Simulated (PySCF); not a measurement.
## Electronic structure of InO (charge +1, triplet) in real space

```xyz
2

In    0.0000    0.0000   -0.3634
O     0.0000    0.0000    2.6106
```

Core potentials replace the inner electrons of In.

Method: PBE0/def2-TZVPPD, non-relativistic Hamiltonian with scalar-relativistic core potentials where named, at a bond length of 2.974 Å (PySCF 2.14.0).

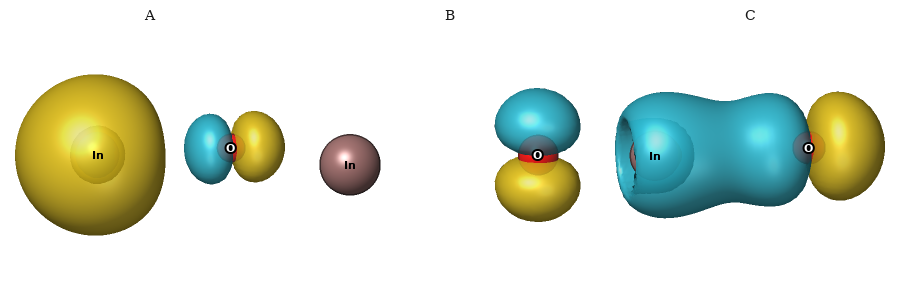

Figure 1. Three frontier α-spin orbitals, each drawn at the value that holds 80 % of its norm (yellow and cyan are the two phases), in no order; of a degenerate pair one member is drawn.

Question: Label each orbital by symmetry, say whether it is occupied, and order them by energy.

Answer: Orbital B: π, occupied in this spin, −18.41 eV; almost wholly on O.
Orbital C: σ, occupied in this spin, −16.69 eV; mainly on O (80 %).
Orbital A: σ, occupied in this spin, −15.08 eV; mainly on In (80 %).

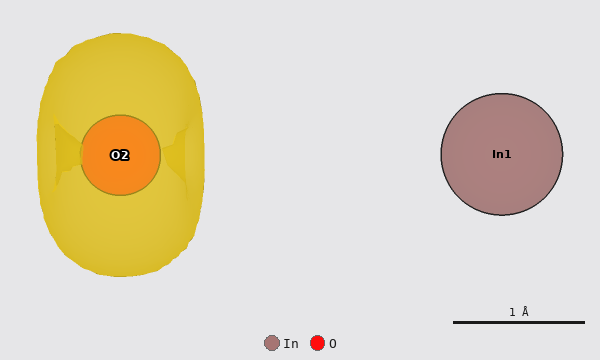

Figure 2. Isosurface of the spin density at +0.15 e/Å³ (yellow), seen from one side.

Question: Which atoms carry the spin?

Answer: The unpaired spin (2 electrons) lies mostly on O2 (about 2.0), in electrons by Hirshfeld's partition.

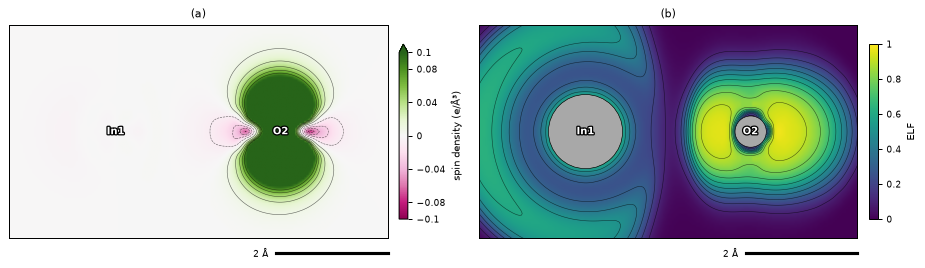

Figure 3. (a) spin density (α minus β); (b) electron localisation function on a plane that holds the molecular axis. Grey discs cover the atomic cores in the ELF map.

Question: Describe what can be read from this map.

Answer: Atoms in the plane: In and O. In–O (2.97 Å): the ELF is about 0.10 at the midpoint.
